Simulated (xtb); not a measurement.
**Geometry relaxation, with input and output: C₂H₅AsSi (part 3 of 3)**

The same run, continued: C₂H₅AsSi; GFN2-xTB (xtb 6.7.1 later snapshot). 

Geometry of the input (Å):
```
C  0.5383  0.7982  -2.3976
C  0.4842  0.5694  -1.1989
Si 0.3854  0.4875  0.6643
As -1.5448  -0.9323  1.0248
H  0.4855  1.0109  -3.4612
H  0.2419  1.6841  1.1921
H  1.5566  -0.2301  1.0537
H  -0.9529  -2.1386  0.5302
H  -1.0667  -1.1760  2.4867
```

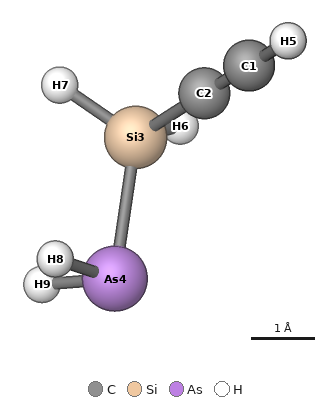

**Figure 1.** The geometry at step 7 of the log (ball-and-stick view, seen at a tilt; atoms are numbered from 1 in the order of the input).

Log, continued:
```
 ---------------------------------
Si3-C2-C1-H5=178.50           As4-Si3-C2-C1=343.95          H6-Si3-C2-C1=224.58           H7-Si3-C2-C1=108.82
H8-As4-Si3-C2= 75.60          H8-As4-Si3-H6=192.58          H8-As4-Si3-H7=316.72          H9-As4-Si3-C2=164.97
H9-As4-Si3-H6=281.94          H9-As4-Si3-H7= 46.09
           -------------------------------------------------
          |                Final Singlepoint                |
           -------------------------------------------------

          ...................................................
          :                      SETUP                      :
          :.................................................:
          :  # basis functions                  33          :
          :  # atomic orbitals                  31          :
          :  # shells                           15          :
          :  # electrons                        22          :
          :  max. iterations                   250          :
          :  Hamiltonian                  GFN2-xTB          :
          :  restarted?                      false          :
          :  GBSA solvation                  false          :
          :  PC potential                    false          :
          :  electronic temp.          300.0000000     K    :
          :  accuracy                    1.0000000          :
          :  -> integral cutoff          0.2500000E+02      :
          :  -> integral neglect         0.1000000E-07      :
          :  -> SCF convergence          0.1000000E-05 Eh   :
          :  -> wf. convergence          0.1000000E-03 e    :
          :  Broyden damping             0.4000000          :
          :  net charge                          0          :
          :  unpaired electrons                  0          :
          ...................................................

 iter      E             dE          RMSdq      gap      omega  full diag
   1    -11.0229738 -0.110230E+02  0.740E-05    4.25       0.0  T
   2    -11.0229738 -0.261124E-12  0.400E-05    4.25     832.4  T
   3    -11.0229738  0.208367E-11  0.437E-05    4.25     762.7  T

   *** convergence criteria satisfied after 3 iterations ***

         #    Occupation            Energy/Eh            Energy/eV
      -------------------------------------------------------------
         1        2.0000           -0.7171596             -19.5149
       ...           ...                  ...                  ...
         5        2.0000           -0.4420527             -12.0289
         6        2.0000           -0.4373177             -11.9000
         7        2.0000           -0.4279353             -11.6447
         8        2.0000           -0.4195966             -11.4178
         9        2.0000           -0.4159976             -11.3199
        10        2.0000           -0.4109522             -11.1826
        11        2.0000           -0.3678078             -10.0086 (HOMO)
        12                         -0.2116300              -5.7587 (LUMO)
        13                         -0.2043169              -5.5597
        14                         -0.1894664              -5.1556
        15                         -0.1668708              -4.5408
        16                         -0.1528767              -4.1600
       ...                                ...                  ...
        31                          1.4120627              38.4242
      -------------------------------------------------------------
                  HL-Gap            0.1561778 Eh            4.2498 eV
             Fermi-level           -0.2897189 Eh           -7.8837 eV

 SCC (total)                   0 d,  0 h,  0 min,  0.003 sec
 SCC setup                      ...        0 min,  0.000 sec (  1.540%)
 Dispersion                     ...        0 min,  0.000 sec (  0.744%)
 classical contributions        ...        0 min,  0.000 sec (  0.253%)
 integral evaluation            ...        0 min,  0.001 sec ( 21.937%)
 iterations                     ...        0 min,  0.001 sec ( 32.838%)
 molecular gradient             ...        0 min,  0.001 sec ( 38.632%)
 printout                       ...        0 min,  0.000 sec (  3.615%)

         :::::::::::::::::::::::::::::::::::::::::::::::::::::
         ::                     SUMMARY                     ::
         :::::::::::::::::::::::::::::::::::::::::::::::::::::
         :: total energy             -10.842367386063 Eh    ::
         :: gradient norm              0.000285259066 Eh/a0 ::
         :: HOMO-LUMO gap              4.249814852180 eV    ::
         ::.................................................::
         :: SCC energy               -11.022969849756 Eh    ::
         :: -> isotropic ES            0.012944777572 Eh    ::
         :: -> anisotropic ES         -0.001127002797 Eh    ::
         :: -> anisotropic XC          0.011428696305 Eh    ::
         :: -> dispersion             -0.006046906865 Eh    ::
         :: repulsion energy           0.180602463693 Eh    ::
         :: add. restraining           0.000000000000 Eh    ::
         :: total charge              -0.000000000000 e     ::
         :::::::::::::::::::::::::::::::::::::::::::::::::::::

           -------------------------------------------------
          |                Property Printout                |
           -------------------------------------------------

    * Orbital Energies and Occupations

         #    Occupation            Energy/Eh            Energy/eV
      -------------------------------------------------------------
         1        2.0000           -0.7171596             -19.5149
         2        2.0000           -0.6004796             -16.3399
         3        2.0000           -0.5807164             -15.8021
         4        2.0000           -0.5112005             -13.9105
         5        2.0000           -0.4420527             -12.0289
         6        2.0000           -0.4373177             -11.9000
         7        2.0000           -0.4279353             -11.6447
         8        2.0000           -0.4195966             -11.4178
         9        2.0000           -0.4159976             -11.3199
        10        2.0000           -0.4109522             -11.1826
        11        2.0000           -0.3678078             -10.0086 (HOMO)
        12                         -0.2116300              -5.7587 (LUMO)
        13                         -0.2043169              -5.5597
        14                         -0.1894664              -5.1556
        15                         -0.1668708              -4.5408
        16                         -0.1528767              -4.1600
        17                         -0.1163435              -3.1659
        18                         -0.0896463              -2.4394
        19                         -0.0149399              -0.4065
        20                          0.0041788               0.1137
        21                          0.0156110               0.4248
        22                          0.0987540               2.6872
       ...                                ...                  ...
        31                          1.4120627              38.4242
      -------------------------------------------------------------
                  HL-Gap            0.1561778 Eh            4.2498 eV
             Fermi-level           -0.2897189 Eh           -7.8837 eV

     #   Z          covCN         q      C6AA      α(0)
     1   6          1.910    -0.081    33.310     9.321
     2   6          1.861    -0.132    34.850     9.536
     3  14          3.637     0.445    98.998    19.083
     4  33          2.868     0.003   214.202    26.823
     5   1          0.928     0.071     2.073     2.251
     6   1          0.915    -0.105     5.749     3.750
     7   1          0.916    -0.088     5.163     3.554
     8   1          0.972    -0.054     4.175     3.193
     9   1          0.971    -0.060     4.325     3.250

 Mol. C6AA /au·bohr⁶  :       2146.198595
 Mol. C8AA /au·bohr⁸  :      96087.099959
 Mol. α(0) /au        :         80.762012

Wiberg/Mayer (AO) data.
largest (>0.10) Wiberg bond orders for each atom

 ---------------------------------------------------------------------------
     #   Z sym  total        # sym  WBO       # sym  WBO       # sym  WBO
 ---------------------------------------------------------------------------
     1   6      3.975 --     2      2.912     5      0.966
     2   6      3.942 --     1      2.912     3      0.916
     3  14      3.679 --     4      0.957     2      0.916     7      0.857
                             6      0.855
     4  33      3.122 --     9      0.982     8      0.981     3      0.957
     5   1      0.992 --     1      0.966
     6   1      0.989 --     3      0.855
     7   1      0.992 --     3      0.857
     8   1      0.997 --     4      0.981
     9   1      0.996 --     4      0.982
 ---------------------------------------------------------------------------

Topologies differ in total number of bonds
Writing topology from bond orders to xtbtopo.mol

molecular dipole:
                 x           y           z       tot (Debye)
 q only:        0.064       0.210      -0.019
   full:        0.154      -0.022       0.058       0.423
molecular quadrupole (traceless):
                xx          xy          yy          xz          yz          zz
 q only:        0.447      -0.897      -1.174       0.725       0.900       0.727
  q+dip:       -3.780      -1.984      -2.381       0.932      -0.444       6.161
   full:       -3.893      -1.820      -0.808       0.787       0.034       4.701

           -------------------------------------------------
          |                Geometry Summary                 |
           -------------------------------------------------

      molecular mass/u    :      132.0682688
   center of mass at/Å    :       -0.7266045      -0.2907626       0.4147323
  moments of inertia/u·Å² :        0.6051737E+02   0.3257693E+03   0.3760551E+03
rotational constants/cm⁻¹ :        0.2785586E+00   0.5174714E-01   0.4482756E-01

 * 6 selected distances

     #   Z          #   Z                                           value/Å
     1   6          2   6                                         1.2024747 (min)
     3  14          4  33                                         2.3327391 (max)
     3  14          6   1                                         1.4742976
     3  14          7   1                                         1.4728943
     4  33          8   1                                         1.5014980
     4  33          9   1                                         1.5041041

 * 4 distinct bonds (by element types)

   Z      Z             #   av. dist./Å        max./Å        min./Å
   6 C    6 C           1     1.2024747     1.2024747     1.2024747
   1 H   14 Si          2     1.4735959     1.4742976     1.4728943
   1 H   33 As          2     1.5028010     1.5041041     1.5014980
  14 Si  33 As          1     2.3327391     2.3327391     2.3327391

optimized geometry written to: xtbopt.xyz

           -------------------------------------------------
          | TOTAL ENERGY              -10.842367386063 Eh   |
          | GRADIENT NORM               0.000285259066 Eh/α |
          | HOMO-LUMO GAP               4.249814852180 eV   |
           -------------------------------------------------

------------------------------------------------------------------------
------------------------------------------------------------------------
 total:
 *  cpu-time:     0 d,  0 h,  0 min,  0.078 sec
 * ratio c/w:     1.000 speedup
 SCF:
 *  cpu-time:     0 d,  0 h,  0 min,  0.005 sec
 * ratio c/w:     1.000 speedup
 ANC optimizer:
 *  cpu-time:     0 d,  0 h,  0 min,  0.064 sec
 * ratio c/w:     1.000 speedup
```

File xtbopt.xyz:
```
9
 energy: -10.842367386063 gnorm: 0.000285259066 xtb: 6.7.1
C            0.49628838128684        0.80900569605908       -2.40201186678888
C            0.45187760864762        0.65994618582144       -1.20963857454515
Si           0.34370493209779        0.38596554870426        0.62093054582421
As          -1.56708668484994       -0.88059250035432        1.05264454044113
H            0.54281657433148        0.94849433821038       -3.44457428908836
H            0.24357589357435        1.71493680779603        1.25129751784956
H            1.62290122337023       -0.22584227540813        1.01938403809144
H           -0.91295882725872       -2.13976892048166        0.56163808769043
H           -1.09357910119967       -1.19900488034707        2.44431000052563
```

Standard error:
```
normal termination of xtb
```

Trajectory as extended XYZ (Å, eV, eV/Å), 15 frames, from step=0 to step=14:
```
9
Properties=species:S:1:pos:R:3 step=0 energy=-294.49078
C     0.5383    0.7982   -2.3976
C     0.4842    0.5694   -1.1989
Si    0.3854    0.4875    0.6643
As   -1.5448   -0.9323    1.0248
H     0.4855    1.0109   -3.4612
H     0.2419    1.6841    1.1921
H     1.5566   -0.2301    1.0537
H    -0.9529   -2.1386    0.5302
H    -1.0667   -1.1760    2.4867
9
Properties=species:S:1:pos:R:3 step=1 energy=-294.90202
C     0.5318    0.8115   -2.3887
C     0.4794    0.5828   -1.2088
Si    0.3842    0.4506    0.6451
As   -1.5509   -0.9081    1.0349
H     0.4947    0.9857   -3.4471
H     0.2290    1.7422    1.2044
H     1.5764   -0.2443    1.0489
H    -0.9515   -2.1472    0.5330
H    -1.0655   -1.1999    2.4723
9
Properties=species:S:1:pos:R:3 step=2 energy=-294.99328
C     0.5199    0.8090   -2.3965
C     0.4676    0.5926   -1.2120
Si    0.3721    0.4291    0.6311
As   -1.5562   -0.8915    1.0453
H     0.5127    0.9863   -3.4354
H     0.2336    1.7605    1.2078
H     1.5930   -0.2455    1.0464
H    -0.9415   -2.1541    0.5462
H    -1.0736   -1.2132    2.4611
9
Properties=species:S:1:pos:R:3 step=3 energy=-295.02085
C     0.5110    0.8263   -2.3935
C     0.4583    0.6160   -1.2134
Si    0.3598    0.4117    0.6239
As   -1.5591   -0.8794    1.0511
H     0.5204    0.9541   -3.4366
H     0.2455    1.7641    1.2213
H     1.6090   -0.2405    1.0442
H    -0.9308   -2.1547    0.5490
H    -1.0865   -1.2245    2.4480
9
Properties=species:S:1:pos:R:3 step=4 energy=-295.02669
C     0.5024    0.8152   -2.3996
C     0.4507    0.6200   -1.2146
Si    0.3537    0.4013    0.6201
As   -1.5598   -0.8787    1.0559
H     0.5334    0.9690   -3.4366
H     0.2505    1.7587    1.2215
H     1.6158   -0.2349    1.0422
H    -0.9251   -2.1563    0.5576
H    -1.0941   -1.2212    2.4476
9
Properties=species:S:1:pos:R:3 step=5 energy=-295.03103
C     0.4965    0.8152   -2.4013
C     0.4456    0.6316   -1.2132
Si    0.3489    0.3938    0.6206
As   -1.5606   -0.8789    1.0580
H     0.5407    0.9632   -3.4422
H     0.2559    1.7475    1.2272
H     1.6214   -0.2272    1.0400
H    -0.9215   -2.1525    0.5587
H    -1.0994   -1.2196    2.4462
9
Properties=species:S:1:pos:R:3 step=6 energy=-295.03392
C     0.4924    0.8115   -2.4026
C     0.4426    0.6417   -1.2126
Si    0.3459    0.3882    0.6223
As   -1.5622   -0.8807    1.0585
H     0.5464    0.9612   -3.4457
H     0.2582    1.7328    1.2309
H     1.6246   -0.2193    1.0369
H    -0.9193   -2.1464    0.5594
H    -1.1013   -1.2160    2.4467
9
Properties=species:S:1:pos:R:3 step=7 energy=-295.03478
C     0.4934    0.8121   -2.4022
C     0.4438    0.6470   -1.2115
Si    0.3457    0.3871    0.6236
As   -1.5637   -0.8810    1.0572
H     0.5449    0.9557   -3.4457
H     0.2569    1.7260    1.2333
H     1.6250   -0.2172    1.0351
H    -0.9188   -2.1421    0.5579
H    -1.0997   -1.2145    2.4465
9
Properties=species:S:1:pos:R:3 step=8 energy=-295.03518
C     0.4949    0.8110   -2.4018
C     0.4455    0.6497   -1.2112
Si    0.3457    0.3862    0.6235
As   -1.5654   -0.8807    1.0561
H     0.5435    0.9540   -3.4441
H     0.2540    1.7224    1.2346
H     1.6250   -0.2174    1.0328
H    -0.9181   -2.1395    0.5577
H    -1.0977   -1.2126    2.4464
9
Properties=species:S:1:pos:R:3 step=9 energy=-295.03550
C     0.4972    0.8104   -2.4010
C     0.4483    0.6540   -1.2098
Si    0.3456    0.3849    0.6226
As   -1.5677   -0.8797    1.0547
H     0.5411    0.9502   -3.4423
H     0.2489    1.7190    1.2382
H     1.6254   -0.2197    1.0286
H    -0.9164   -2.1366    0.5573
H    -1.0948   -1.2094    2.4458
9
Properties=species:S:1:pos:R:3 step=10 energy=-295.03566
C     0.4972    0.8092   -2.4008
C     0.4490    0.6551   -1.2094
Si    0.3453    0.3844    0.6217
As   -1.5680   -0.8797    1.0547
H     0.5416    0.9509   -3.4424
H     0.2465    1.7186    1.2403
H     1.6255   -0.2218    1.0262
H    -0.9152   -2.1369    0.5579
H    -1.0944   -1.2068    2.4458
9
Properties=species:S:1:pos:R:3 step=11 energy=-295.03574
C     0.4972    0.8090   -2.4008
C     0.4499    0.6572   -1.2087
Si    0.3450    0.3845    0.6214
As   -1.5680   -0.8800    1.0544
H     0.5418    0.9496   -3.4434
H     0.2445    1.7175    1.2439
H     1.6253   -0.2238    1.0234
H    -0.9141   -2.1372    0.5582
H    -1.0941   -1.2037    2.4455
9
Properties=species:S:1:pos:R:3 step=12 energy=-295.03578
C     0.4969    0.8084   -2.4010
C     0.4504    0.6578   -1.2090
Si    0.3446    0.3848    0.6212
As   -1.5677   -0.8802    1.0541
H     0.5424    0.9501   -3.4437
H     0.2437    1.7167    1.2461
H     1.6247   -0.2248    1.0216
H    -0.9135   -2.1379    0.5592
H    -1.0939   -1.2017    2.4454
9
Properties=species:S:1:pos:R:3 step=13 energy=-295.03583
C     0.4966    0.8086   -2.4016
C     0.4513    0.6593   -1.2093
Si    0.3440    0.3855    0.6211
As   -1.5673   -0.8804    1.0534
H     0.5428    0.9490   -3.4443
H     0.2432    1.7157    1.2496
H     1.6236   -0.2258    1.0198
H    -0.9130   -2.1390    0.5606
H    -1.0937   -1.1998    2.4447
9
Properties=species:S:1:pos:R:3 step=14 energy=-295.03585
C     0.4963    0.8090   -2.4020
C     0.4519    0.6600   -1.2096
Si    0.3437    0.3860    0.6209
As   -1.5671   -0.8806    1.0526
H     0.5428    0.9485   -3.4446
H     0.2436    1.7149    1.2513
H     1.6229   -0.2258    1.0194
H    -0.9130   -2.1398    0.5616
H    -1.0936   -1.1990    2.4443
```

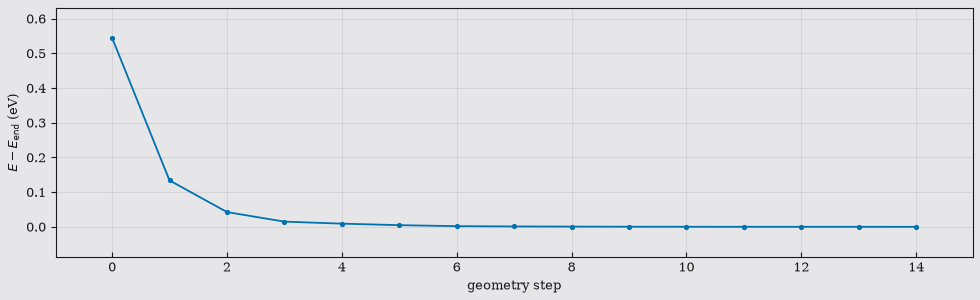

**Figure 2.** Progress of the relaxation, step by step (steps are counted from 0).

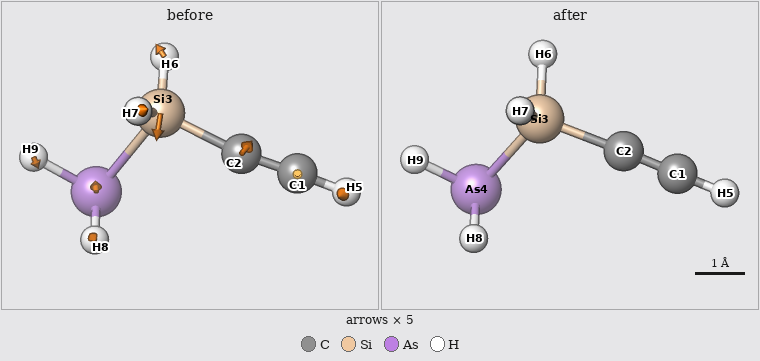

**Figure 3.** Before (left) and after (right) the relaxation, at one scale (ball-and-stick view, seen at a tilt). The orange arrows give the displacements, magnified 5 times. Si3 moves most after the best rigid fit: 0.12 Å. By element the largest moves are Si 0.12 Å, C 0.10 Å, H 0.09 Å, As 0.06 Å. Among the contacts that change: Si3–H6 1.316 → 1.474 Å, Si3–As4 2.423 → 2.333 Å, As4–H8 1.432 → 1.501 Å, As4–H9 1.557 → 1.504 Å. Among the angles that change: H6–Si3–H7 115.9° → 108.5°, As4–Si3–H7 108.6° → 115.8°, C1–C2–Si3 171.7° → 178.1°. After 14 geometry steps the energy has fallen by 0.545 eV. (Atoms are counted from 1 in the order of the input.)

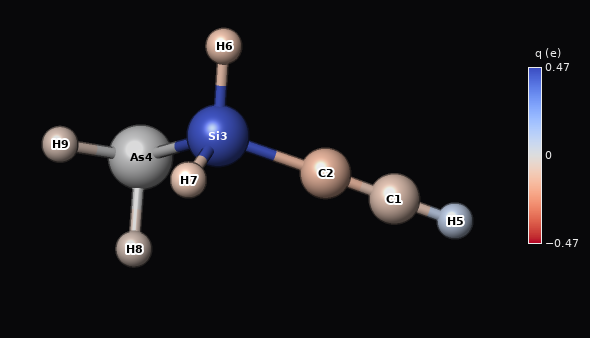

**Figure 4.** Mulliken charges, as the colour of each atom (ball-and-stick view, seen at a tilt; atoms are numbered from 1 in the order of the input). By element: C −0.13 to −0.08, Si +0.45, As 0.00 and H −0.11 to +0.07 e.
